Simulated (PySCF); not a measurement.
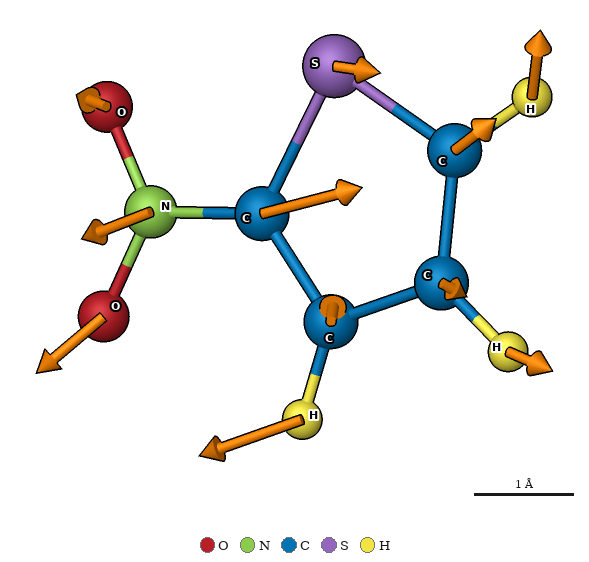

This is a relaxation of C4H3NO2S. The starting structure is drawn; orange arrows show the displacements, 30 times their true length. The two geometries are superimposed by the best rigid fit.

The picture is a ball-and-stick view, seen at a tilt.

The start comes from GFN2-xTB. Its atoms were then displaced at random by about 0.01 Å.

The calculation used PBE0-D3(BJ)/def2-SVP geometry optimisation, gas phase in PySCF 2.14.0, density-fitted response routines. 

> Describe the change and its energy.

A C atom moves most after the best rigid fit: 0.041 Å. By element the largest moves are C 0.041 Å, H 0.040 Å, N 0.030 Å, O 0.030 Å, S 0.018 Å. Near-neighbour distances that change, for instance: C–N 1.368 → 1.436 Å, C–C 1.401 → 1.372 Å, C–H 1.060 → 1.089 Å, C–S 1.741 → 1.720 Å. Among the angles between lasting bonds that change: N–C–C 128.9° → 126.5°, C–C–S 111.6° → 113.7°. Over 11 geometry steps the energy falls by 14.4 kJ/mol. Cost: 92 s on 1 thread of Arm Neoverse V2, on a shared host.
